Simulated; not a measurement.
# AlC5: one candidate of a structure search, part 2 of 3

Aim: relax a trial structure of AlC5 and see where it ends.

DFT PBE, scalar-relativistic, plane waves, PAW. Earlier steps stand in the parts before.

## Step 4: Coarse relaxation

input.yaml reads:

```yaml
crystal:
  lattice:
    - [4.95888287, 0.0, 0.0]
    - [-2.47944144, 4.29451854, 0.0]
    - [0.0, 0.0, 4.04965216]
  atoms:
    - { symbol: Al, position: [0.0, 0.0, 0.0] }
    - { symbol: C, position: [0.33333333, 0.66666667, 0.0] }
    - { symbol: C, position: [0.66666667, 0.33333333, 0.0] }
    - { symbol: C, position: [0.5, 0.0, 0.5] }
    - { symbol: C, position: [0.5, 0.5, 0.5] }
    - { symbol: C, position: [0.0, 0.5, 0.5] }
basis:
  ecutwfc: 420
kpoints:
  mp_grid: { grid: [6, 6, 4] }
hamiltonian:
  xc: pbe
scf:
  occupations: { method: gaussian, width: 0.1 }
  lower_state_search: "off"
output:
  forces: true
  stress: true
  eigenvalues: true
relax:
  adjacent_minimum: "off"
  f_tol: 0.04
  max_steps: 70
  cell: { stress_tol: 0.4 }
```

On the command line:

```sh
dft run input.yaml --threads 1 --pin off --max-ram 2560MiB --backend cpu --events-out ev --progress --plain --runs-dir out
```

Log:

```text
Warning: RAYON_NUM_THREADS=1 ignored (pool sized by the plan → 1); use --threads N
Engine: dft, aarch64-unknown-linux-gnu
Pseudopotentials: kind: paw
Pseudopotential: Al, paw, valence charge 3, recommended cutoff 420 eV (normal), Al.paw
Pseudopotential: C, paw, valence charge 4, recommended cutoff 420 eV (normal), C.paw
Functional definition: PBE
  parameter kappa = 0.804
  parameter beta = 0.06672455060314922
  exchange = pbe_x(kappa = kappa, mu = beta*pi^2/3)
  correlation = pbe_c(beta = beta)
Crystal: 6 atoms, lattice volume = 86.241 Å³
Basis set: ecut = 420 eV, 1675 PW (Γ), exchange–correlation on 72×72×60 points (8 copies of the dense FFT grid, shifted against one another)
Bands: 18, of which v1, the nominal top of the filled ones, is band 12 counted from 1 (11 counted from 0)
Symmetry: 24 space group operations
Space group: P6/mmm (ITA 191), of the structure as read, at distance tolerance 4.4e-5 Å
k-points: 21 of 144
Non-local potential: Al, projectors of the file, l = 0: 2, l = 1: 2, l = 2: 1
Non-local potential: C, projectors of the file, l = 0: 2, l = 1: 2, l = 2: 1
PAW form: soft (Blöchl's): semilocal exchange-correlation on the pseudo side does not see the compensation charge
PAW one-centre angular grid: Al, 110 points (default); XC on 64 Gauss nodes
PAW one-centre angular grid: C, 110 points (default); XC on 64 Gauss nodes
Initial density: superposition of atomic densities (neutral atoms: chi_scale 0, normalization atom), corrected by the library's trained network
Initial wavefunctions: pseudopotential atomic-orbital guess
Functional: x = pbe(κ = 0.804, μ = 0.2195149727645171), c = pbe(β = 0.06672455060314922)
SCF iter   1: F=—  HF=-1766.772262 eV  |F-HF|=—  |Δ(HF+E_count)|=         —  Δρ=3.87e-3  dr2=8.26e-3  ethr=1.77e-3  ⟨swp⟩=5.2  Hψ=1637  notcnv=0
preconditioner: auto → Kerker (q_TF=auto, 2.189 Å⁻¹)  [metal: Δε(μ)=0.061 eV  Ē_g=6.739 eV  σ=0.100 eV  W_gap=0.32  n_scr=20 (ndim 8)  ℏωp=19.2 eV  f_vac=0.000  D(μ)=3.72/eV (n_scr^D=26)]
SCF iter   2: F=—  HF=-1766.768996 eV  |F-HF|=—  |Δ(HF+E_count)|=   3.27e-3  Δρ=2.05e-3  dr2=2.36e-3  ethr=3.59e-5  ⟨swp⟩=2.2  Hψ=680  notcnv=0
SCF iter   3: F=—  HF=-1766.768774 eV  |F-HF|=—  |Δ(HF+E_count)|=   2.22e-4  Δρ=2.10e-4  dr2=5.44e-5  ethr=1.02e-5  ⟨swp⟩=2.2  Hψ=595  notcnv=0
SCF iter   4: F=—  HF=-1766.768761 eV  |F-HF|=—  |Δ(HF+E_count)|=   1.22e-5  Δρ=7.70e-5  dr2=5.63e-6  ethr=2.37e-7  ⟨swp⟩=1.9  Hψ=431  notcnv=0
SCF iter   5: F=—  HF=-1766.768761 eV  |F-HF|=—  |Δ(HF+E_count)|=   2.81e-7  Δρ=1.37e-5  dr2=2.35e-7  ethr=2.45e-8  ⟨swp⟩=2.4  Hψ=445  notcnv=0
SCF iter   6: F=-1766.768761 eV  HF=-1766.768761 eV  |F-HF|=4.69e-9  |Δ(HF+E_count)|=   5.68e-8  Δρ=3.15e-6  dr2=1.36e-8  ethr=4.35e-10  ⟨swp⟩=6.6  Hψ=1539  notcnv=0
SCF 1 converged in 6 iterations: F = -1766.768761 eV  dr2 = 1.36e-8
relax step   1: F+E_penalty+E_count = -1766.76876121 eV  Δ(F+E_penalty+E_count) = +0.000e0 eV  max|allowed force component| = 6.746e-18 eV/Å  Δτ_max = 0.0000 Å  P = -25.858 GPa  Ω = 86.241 Å³  (6 SCF iters, dr2 threshold 1.00e-7 eV, accepted)
[... from here on, the SCF cycles and remarks between the steps are left out ...]
relax step   2: F+E_penalty+E_count = -1768.67997335 eV  Δ(F+E_penalty+E_count) = -1.911e0 eV  max|allowed force component| = 9.252e-18 eV/Å  Δτ_max = 0.0000 Å  P = -25.072 GPa  Ω = 74.460 Å³  energy of the carried Pulay correction = +1.746e-2 eV  (6 SCF iters, dr2 threshold 6.00e-7 eV, accepted)
relax step   3: F+E_penalty+E_count = -1770.18650657 eV  Δ(F+E_penalty+E_count) = -1.507e0 eV  max|allowed force component| = 2.698e-16 eV/Å  Δτ_max = 0.0000 Å  P = -21.279 GPa  Ω = 64.453 Å³  energy of the carried Pulay correction = +3.455e-2 eV  (6 SCF iters, dr2 threshold 6.00e-7 eV, accepted)
relax step   4: F+E_penalty+E_count = -1771.21357611 eV  Δ(F+E_penalty+E_count) = -1.027e0 eV  max|allowed force component| = 5.551e-17 eV/Å  Δτ_max = 0.0000 Å  P = -13.728 GPa  Ω = 56.492 Å³  energy of the carried Pulay correction = +5.007e-2 eV  (6 SCF iters, dr2 threshold 6.00e-7 eV, accepted)
relax step   5: F+E_penalty+E_count = -1772.16405709 eV  Δ(F+E_penalty+E_count) = -9.505e-1 eV  max|allowed force component| = 2.714e-16 eV/Å  Δτ_max = 0.0000 Å  P = -7.416 GPa  Ω = 51.236 Å³  energy of the carried Pulay correction = +6.186e-2 eV  (6 SCF iters, dr2 threshold 6.00e-7 eV, accepted)
relax step   6: F+E_penalty+E_count = -1772.83731660 eV  Δ(F+E_penalty+E_count) = -6.733e-1 eV  max|allowed force component| = 1.160e-15 eV/Å  Δτ_max = 0.0000 Å  P = +8.036 GPa  Ω = 46.839 Å³  energy of the carried Pulay correction = +7.262e-2 eV  (6 SCF iters, dr2 threshold 6.00e-7 eV, accepted)
relax step   7: F+E_penalty+E_count = -1773.32817674 eV  Δ(F+E_penalty+E_count) = -4.909e-1 eV  max|allowed force component| = 4.194e-16 eV/Å  Δτ_max = 0.0000 Å  P = +6.867 GPa  Ω = 47.351 Å³  energy of the carried Pulay correction = +7.223e-2 eV  (6 SCF iters, dr2 threshold 6.00e-7 eV, accepted)
relax step   8: F+E_penalty+E_count = -1773.67203049 eV  Δ(F+E_penalty+E_count) = -3.439e-1 eV  max|allowed force component| = 1.628e-15 eV/Å  Δτ_max = 0.0000 Å  P = +6.749 GPa  Ω = 47.857 Å³  energy of the carried Pulay correction = +7.190e-2 eV  (6 SCF iters, dr2 threshold 6.00e-7 eV, accepted)
relax step   9: F+E_penalty+E_count = -1773.82467539 eV  Δ(F+E_penalty+E_count) = -1.526e-1 eV  max|allowed force component| = 2.072e-15 eV/Å  Δτ_max = 0.0000 Å  P = +1.263 GPa  Ω = 49.854 Å³  energy of the carried Pulay correction = +6.815e-2 eV  (6 SCF iters, dr2 threshold 6.00e-7 eV, accepted)
relax step  10: F+E_penalty+E_count = -1773.90098808 eV  Δ(F+E_penalty+E_count) = -7.631e-2 eV  max|allowed force component| = 8.882e-16 eV/Å  Δτ_max = 0.0000 Å  P = +1.915 GPa  Ω = 50.420 Å³  energy of the carried Pulay correction = +6.748e-2 eV  (6 SCF iters, dr2 threshold 6.00e-7 eV, accepted)
relax step  11: F+E_penalty+E_count = -1774.12867268 eV  Δ(F+E_penalty+E_count) = -2.277e-1 eV  max|allowed force component| = 5.921e-16 eV/Å  Δτ_max = 0.0000 Å  P = +3.835 GPa  Ω = 50.988 Å³  energy of the carried Pulay correction = +6.711e-2 eV  (6 SCF iters, dr2 threshold 6.00e-7 eV, accepted)
relax step  12: F+E_penalty+E_count = -1774.39129162 eV  Δ(F+E_penalty+E_count) = -2.626e-1 eV  max|allowed force component| = 9.869e-16 eV/Å  Δτ_max = 0.0000 Å  P = +5.406 GPa  Ω = 51.475 Å³  energy of the carried Pulay correction = +6.695e-2 eV  (6 SCF iters, dr2 threshold 6.00e-7 eV, accepted)
relax step  13: F+E_penalty+E_count = -1774.67277319 eV  Δ(F+E_penalty+E_count) = -2.815e-1 eV  max|allowed force component| = 8.635e-16 eV/Å  Δτ_max = 0.0000 Å  P = +8.254 GPa  Ω = 51.812 Å³  energy of the carried Pulay correction = +6.715e-2 eV  (6 SCF iters, dr2 threshold 6.00e-7 eV, accepted)
relax step  14: F+E_penalty+E_count = -1774.82233503 eV  Δ(F+E_penalty+E_count) = -1.496e-1 eV  max|allowed force component| = 4.441e-16 eV/Å  Δτ_max = 0.0000 Å  P = -0.604 GPa  Ω = 54.648 Å³  energy of the carried Pulay correction = +6.198e-2 eV  (6 SCF iters, dr2 threshold 6.00e-7 eV, accepted)
relax step  15: F+E_penalty+E_count = -1774.92683729 eV  Δ(F+E_penalty+E_count) = -1.045e-1 eV  max|allowed force component| = 2.023e-15 eV/Å  Δτ_max = 0.0000 Å  P = +2.655 GPa  Ω = 55.103 Å³  energy of the carried Pulay correction = +6.202e-2 eV  (6 SCF iters, dr2 threshold 6.00e-7 eV, accepted)
relax step  16: F+E_penalty+E_count = -1774.93175672 eV  Δ(F+E_penalty+E_count) = -4.919e-3 eV  max|allowed force component| = 2.788e-15 eV/Å  Δτ_max = 0.0000 Å  P = +0.047 GPa  Ω = 55.855 Å³  energy of the carried Pulay correction = +6.056e-2 eV  (6 SCF iters, dr2 threshold 6.00e-7 eV, accepted)
relax step  17: F+E_penalty+E_count = -1774.93177348 eV  Δ(F+E_penalty+E_count) = -1.675e-5 eV  max|allowed force component| = 4.293e-15 eV/Å  Δτ_max = 0.0000 Å  P = -0.001 GPa  Ω = 55.951 Å³  energy of the carried Pulay correction = +6.042e-2 eV  (6 SCF iters, dr2 threshold 6.00e-7 eV, accepted)
relax step  18: F+E_penalty+E_count = -1775.41416845 eV  Δ(F+E_penalty+E_count) = -4.824e-1 eV  max|allowed force component| = 4.021e-15 eV/Å  Δτ_max = 0.0000 Å  P = +4.720 GPa  Ω = 55.951 Å³  stress off target by 1.44e1 GPa  SCF on the basis re-selected at this cell (its energy is not comparable with the rows above)  (7 SCF iters)
relax step  19: F+E_penalty+E_count = -1775.55021612 eV  Δ(F+E_penalty+E_count) = -1.360e-1 eV  max|allowed force component| = 3.676e-15 eV/Å  Δτ_max = 0.0000 Å  P = +2.524 GPa  Ω = 58.250 Å³  energy of the carried Pulay correction = -7.352e-3 eV  (6 SCF iters, dr2 threshold 6.00e-7 eV, accepted)
relax step  20: F+E_penalty+E_count = -1775.63686429 eV  Δ(F+E_penalty+E_count) = -8.665e-2 eV  max|allowed force component| = 1.900e-15 eV/Å  Δτ_max = 0.0000 Å  P = +1.258 GPa  Ω = 60.297 Å³  energy of the carried Pulay correction = -1.381e-2 eV  (6 SCF iters, dr2 threshold 6.00e-7 eV, accepted)
relax step  21: F+E_penalty+E_count = -1775.68369226 eV  Δ(F+E_penalty+E_count) = -4.683e-2 eV  max|allowed force component| = 1.308e-15 eV/Å  Δτ_max = 0.0000 Å  P = +0.672 GPa  Ω = 62.230 Å³  energy of the carried Pulay correction = -1.984e-2 eV  (6 SCF iters, dr2 threshold 6.00e-7 eV, accepted)
relax step  22: F+E_penalty+E_count = -1775.69676304 eV  Δ(F+E_penalty+E_count) = -1.307e-2 eV  max|allowed force component| = 3.627e-15 eV/Å  Δτ_max = 0.0000 Å  P = +0.334 GPa  Ω = 63.751 Å³  energy of the carried Pulay correction = -2.450e-2 eV  (6 SCF iters, dr2 threshold 6.00e-7 eV, accepted)
relax step  23: F+E_penalty+E_count = -1775.69623402 eV  Δ(F+E_penalty+E_count) = +5.290e-4 eV  max|allowed force component| = 1.160e-15 eV/Å  Δτ_max = 0.0000 Å  P = -0.008 GPa  Ω = 64.255 Å³  energy of the carried Pulay correction = -2.599e-2 eV  (6 SCF iters, dr2 threshold 6.00e-7 eV, accepted)
relax step  24: F+E_penalty+E_count = -1775.77408038 eV  Δ(F+E_penalty+E_count) = -7.785e-2 eV  max|allowed force component| = 1.135e-15 eV/Å  Δτ_max = 0.0000 Å  P = +1.122 GPa  Ω = 64.255 Å³  stress off target by 2.56e0 GPa  SCF on the basis re-selected at this cell (its energy is not comparable with the rows above)  (6 SCF iters)
relax step  25: F+E_penalty+E_count = -1775.78871088 eV  Δ(F+E_penalty+E_count) = -1.463e-2 eV  max|allowed force component| = 1.776e-15 eV/Å  Δτ_max = 0.0000 Å  P = +0.348 GPa  Ω = 66.117 Å³  energy of the carried Pulay correction = -4.894e-3 eV  (6 SCF iters, dr2 threshold 6.00e-7 eV, accepted)
relax step  26: F+E_penalty+E_count = -1775.78890656 eV  Δ(F+E_penalty+E_count) = -1.957e-4 eV  max|allowed force component| = 7.648e-16 eV/Å  Δτ_max = 0.0000 Å  P = +0.052 GPa  Ω = 67.041 Å³  energy of the carried Pulay correction = -7.734e-3 eV  (6 SCF iters, dr2 threshold 6.00e-7 eV, accepted)
relax step  27: F+E_penalty+E_count = -1775.79855892 eV  Δ(F+E_penalty+E_count) = -9.652e-3 eV  max|allowed force component| = 1.308e-15 eV/Å  Δτ_max = 0.0000 Å  P = +0.100 GPa  Ω = 67.041 Å³  stress off target by 4.60e-1 GPa  SCF on the basis re-selected at this cell (its energy is not comparable with the rows above)  (6 SCF iters)
relax step  28: F+E_penalty+E_count = -1775.79831287 eV  Δ(F+E_penalty+E_count) = +2.461e-4 eV  max|allowed force component| = 1.184e-15 eV/Å  Δτ_max = 0.0000 Å  P = +0.019 GPa  Ω = 67.629 Å³  energy of the carried Pulay correction = -1.460e-3 eV  (6 SCF iters, dr2 threshold 5.30e-7 eV, accepted)
relax step  29: F+E_penalty+E_count = -1775.79759096 eV  Δ(F+E_penalty+E_count) = +7.219e-4 eV  max|allowed force component| = 1.332e-15 eV/Å  Δτ_max = 0.0000 Å  P = +0.006 GPa  Ω = 68.111 Å³  energy of the carried Pulay correction = -2.729e-3 eV  (6 SCF iters, accepted)
relax step  30: F+E_penalty+E_count = -1775.79605701 eV  Δ(F+E_penalty+E_count) = +1.534e-3 eV  max|allowed force component| = 1.061e-15 eV/Å  Δτ_max = 0.0000 Å  P = +0.046 GPa  Ω = 69.440 Å³  energy of the carried Pulay correction = -6.573e-3 eV  (7 SCF iters, accepted)
relax step  31: F+E_penalty+E_count = -1775.79562288 eV  Δ(F+E_penalty+E_count) = +4.341e-4 eV  max|allowed force component| = 1.974e-15 eV/Å  Δτ_max = 0.0000 Å  P = +0.127 GPa  Ω = 71.297 Å³  energy of the carried Pulay correction = -1.287e-2 eV  (6 SCF iters, dr2 threshold 4.06e-7 eV, accepted)
relax step  32: F+E_penalty+E_count = -1775.79116267 eV  Δ(F+E_penalty+E_count) = +4.460e-3 eV  max|allowed force component| = 1.431e-15 eV/Å  Δτ_max = 0.0000 Å  P = +0.108 GPa  Ω = 73.243 Å³  energy of the carried Pulay correction = -2.078e-2 eV  (5 SCF iters, dr2 threshold 4.64e-7 eV, accepted)
relax step  33: F+E_penalty+E_count = -1775.82672291 eV  Δ(F+E_penalty+E_count) = -3.556e-2 eV  max|allowed force component| = 8.635e-16 eV/Å  Δτ_max = 0.0000 Å  P = +0.309 GPa  Ω = 73.243 Å³  stress off target by 9.55e-1 GPa  SCF on the basis re-selected at this cell (its energy is not comparable with the rows above)  (6 SCF iters)
relax step  34: F+E_penalty+E_count = -1775.83121350 eV  Δ(F+E_penalty+E_count) = -4.491e-3 eV  max|allowed force component| = 2.788e-15 eV/Å  Δτ_max = 0.0000 Å  P = +0.227 GPa  Ω = 75.156 Å³  energy of the carried Pulay correction = -4.933e-3 eV  (6 SCF iters, dr2 threshold 6.00e-7 eV, accepted)
relax step  35: F+E_penalty+E_count = -1775.82895368 eV  Δ(F+E_penalty+E_count) = +2.260e-3 eV  max|allowed force component| = 3.849e-15 eV/Å  Δτ_max = 0.0000 Å  P = -0.062 GPa  Ω = 77.056 Å³  energy of the carried Pulay correction = -1.075e-2 eV  (5 SCF iters, dr2 threshold 6.00e-7 eV, accepted)
relax step  36: F+E_penalty+E_count = -1775.84274879 eV  Δ(F+E_penalty+E_count) = -1.380e-2 eV  max|allowed force component| = 3.799e-15 eV/Å  Δτ_max = 0.0000 Å  P = -0.021 GPa  Ω = 77.056 Å³  stress off target by 3.81e-1 GPa  SCF on the basis re-selected at this cell (its energy is not comparable with the rows above)  (5 SCF iters)
basis re-selected at this cell: Δ(F+E_penalty+E_count) = -1.380e-2 eV, ΔP = +0.041 GPa vs the last step (what re-selecting the basis moved, of the pressure what is left beyond the Pulay correction that the steps carried, after the strain that the cell walked since its last selection, with what the two solves' SCF thresholds leave and, on support functions, any second-order correction that the steps lacked; it is no measure of the basis error at this ecutwfc). The dense FFT grid was sized anew with the basis: this SCF ran on 24×24×54 points, the steps before it on 24×24×50, so part of this shift can come from that change (see relax.cell in the input reference). This SCF's stress stands 3.81e-1 GPa from its target on what of the cell is left free (relax.cell.stress_tol is 4.00e-1 GPa) and its largest allowed force component is 3.80e-15 eV/Å (relax.f_tol is 4.00e-2 eV/Å): within both
SCF converged after 5 iterations
Free energy (F): -1775.842749 eV
Harris-Foulkes:  -1775.842749 eV  (|F-HF|=7.79e-10)
Internal energy: -1775.833020 eV  (E = F + TS)
E sigma→0 (E₀):  -1775.837885 eV
Entropy (-TS):   -0.009728 eV (-1.621 meV/atom)
Fermi energy:    4.540182 eV
--- Per-component energies (eV) ---
  E_band       = -57.874681
  E_kinetic    = 439.633180
  E_local      = -837.918648  (includes V_loc(G=0)·N_el)
  E_nonlocal   = 149.005792
  E_hartree    = 269.170703
  E_xc         = -272.978184
  E_vxc        = -317.041782  (∫ρ·V_xc dr)
  E_paw        = -958.121825  (= ΣΔE_a)
  E_vpaw       = -29.894675  (= ΣTr[D̂ρ^β])
  E_aug_tail   = 0.000014  (compensation charges beyond the density's cutoff)
  E_ewald      = -564.624053
  E_smearing   = -0.009728  (= −TS)
  E_closure    = -0.000000  (closes the sum)
  Σ components = -1775.842749   (vs F -1775.842749, Δ=0.00e0)
--- Forces (eV/Å), atoms counted from 1 ---
  atom   1  Al     0.00000000     0.00000000     0.00000000
  atom   2  C      0.00000000     0.00000000     0.00000000
  atom   3  C     -0.00000000    -0.00000000     0.00000000
  atom   4  C      0.00000000    -0.00000000     0.00000000
  atom   5  C     -0.00000000     0.00000000     0.00000000
  atom   6  C      0.00000000    -0.00000000     0.00000000
  max |Σ_I F_I| component: 2.96e-16 eV/Å
--- Stress (GPa, compression-positive) ---
       -0.221627      -0.000000       0.000000
       -0.000000      -0.221627       0.000000
        0.000000       0.000000       0.380789
  P = ⅓ Tr σ = -0.0208 GPa (-0.208 kbar)
--- Band table (eV; the first three rows and the last of 21) ---
  k-point 0: bands = ["-12.6723", "-11.6806", "-5.1140", "-1.5809", "-0.5668", "-0.5668", "-0.2802", "0.5778", "0.5778", "1.2747", "2.4277", "2.4277", "3.7777", "3.7777", "7.2528", "7.8315", "8.7937", "8.7937"]
  k-point 1: bands = ["-12.6706", "-11.6835", "-5.1142", "-1.4293", "-0.5670", "-0.5670", "-0.4968", "0.5776", "0.5776", "1.2746", "2.4273", "2.4273", "3.7776", "3.7776", "7.6583", "7.8312", "8.7948", "8.7948"]
  k-point 2: bands = ["-12.6688", "-11.6864", "-5.1144", "-1.1337", "-0.8542", "-0.5669", "-0.5669", "0.5775", "0.5775", "1.2744", "2.4270", "2.4270", "3.7770", "3.7770", "7.8320", "8.2624", "8.7959", "8.7959"]
  k-point 20: bands = ["-9.5850", "-9.5850", "-7.9062", "-7.9062", "-4.6215", "-4.5984", "2.6677", "2.6677", "2.9877", "2.9877", "3.7199", "3.7199", "5.7640", "5.7640", "6.9714", "7.4313", "9.7103", "10.3746"]
--- Relaxed structure (31 steps of the walk, 31 accepted, 5 SCFs on fresh bases) ---
  F+E_penalty+E_count = -1775.84274879 eV   max|allowed force component| = 3.799e-15 eV/Å   (the final SCF, on the basis selected at the relaxed cell)
  cell:  # Å, volume = 77.0563 Å³
    - [3.389913211489482, 1.9733952622011547e-9, 0.0]
    - [-1.6949566074537517, 2.935750956787686, 0.0]
    - [0.0, 0.0, 7.742842790091174]
  atoms:
    - { symbol: Al, position: [-1.1051227669718501e-32, 2.795026124934105e-32, 0.0] }
    - { symbol: C, position: [0.3333333333333332, 0.6666666666666665, 0.0] }
    - { symbol: C, position: [0.6666666666666665, 0.33333333333333326, 0.0] }
    - { symbol: C, position: [0.5, 5.169878828456423e-26, 0.5] }
    - { symbol: C, position: [0.5, 0.5, 0.5] }
    - { symbol: C, position: [0.0, 0.5, 0.5] }
```

Run time: 71 s. Hardware: 1 thread of Arm Neoverse V1, shared host; peak memory 0.34 GiB.

Step by step:

```
step  E - E(step 1) (eV/cell)  largest force component (eV/Å)  pressure (GPa)  volume (Å³)
   1                   0.0000                          0.0000          -25.86        86.24
   2                  -1.9112                          0.0000          -25.07        74.46
   3                  -3.4177                          0.0000          -21.28        64.45
   4                  -4.4448                          0.0000          -13.73        56.49
   5                  -5.3953                          0.0000           -7.42        51.24
   6                  -6.0686                          0.0000            8.04        46.84
   7                  -6.5594                          0.0000            6.87        47.35
   8                  -6.9033                          0.0000            6.75        47.86
   9                  -7.0559                          0.0000            1.26        49.85
  10                  -7.1322                          0.0000            1.92        50.42
  11                  -7.3599                          0.0000            3.83        50.99
  12                  -7.6225                          0.0000            5.41        51.47
  13                  -7.9040                          0.0000            8.25        51.81
  14                  -8.0536                          0.0000           -0.60        54.65
  15                  -8.1581                          0.0000            2.66        55.10
  16                  -8.1630                          0.0000            0.05        55.85
  17                  -8.1630                          0.0000            0.00        55.95
  18                  -8.6454                          0.0000            4.72        55.95
  19                  -8.7815                          0.0000            2.52        58.25
  20                  -8.8681                          0.0000            1.26        60.30
  21                  -8.9149                          0.0000            0.67        62.23
  22                  -8.9280                          0.0000            0.33        63.75
  23                  -8.9275                          0.0000           -0.01        64.25
  24                  -9.0053                          0.0000            1.12        64.25
  25                  -9.0199                          0.0000            0.35        66.12
  26                  -9.0201                          0.0000            0.05        67.04
  27                  -9.0298                          0.0000            0.10        67.04
  28                  -9.0296                          0.0000            0.02        67.63
  29                  -9.0288                          0.0000            0.01        68.11
  30                  -9.0273                          0.0000            0.05        69.44
  31                  -9.0269                          0.0000            0.13        71.30
  32                  -9.0224                          0.0000            0.11        73.24
  33                  -9.0580                          0.0000            0.31        73.24
  34                  -9.0625                          0.0000            0.23        75.16
  35                  -9.0602                          0.0000           -0.06        77.06
  36                  -9.0740                          0.0000           -0.02        77.06
```

Step 1 is the start. Steps 18, 24, 27, 33, 36 each repeat the geometry before them on a plane-wave basis chosen anew, so the energy can jump there without any move. The walk judges its steps with a correction for the finite basis (Pulay term) that this column leaves out, so accepted steps can climb here and lower ones be refused.

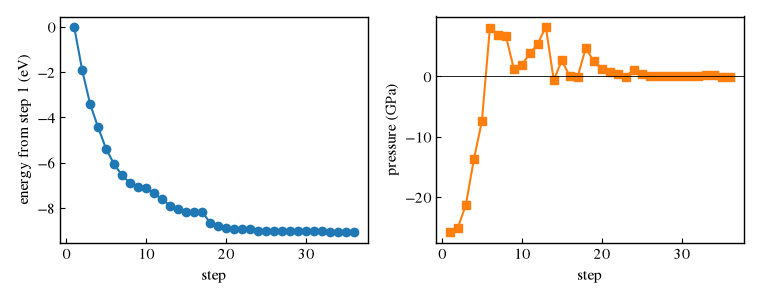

Energy and pressure along the relaxation.

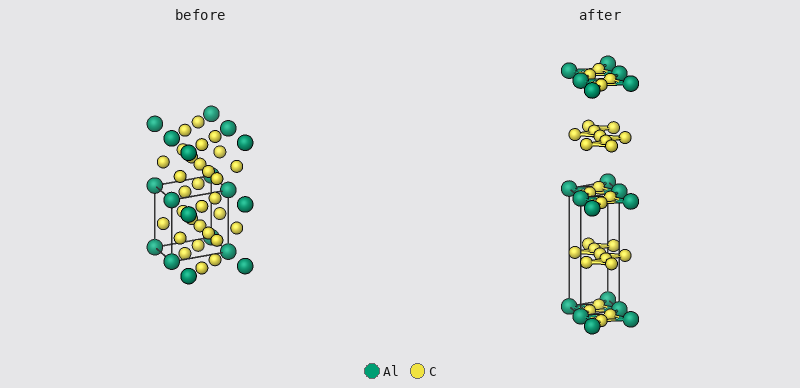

Before and after, at one scale.

|  | before | after | change |
| --- | --- | --- | --- |
| a (Å) | 4.959 | 3.390 | -31.6 % |
| b (Å) | 4.959 | 3.390 | -31.6 % |
| c (Å) | 4.050 | 7.743 | +91.2 % |
| volume (Å³/atom) | 14.37 | 12.84 | -10.7 % |
| shortest distance (Å) | 2.479 | 1.695 | -31.6 % |
| space group (0.01 Å) | P6/mmm | P6/mmm | same |

The run keeps the 24 symmetry operations of the start, so it could not have lowered the symmetry.

[end of part 2 of 3]
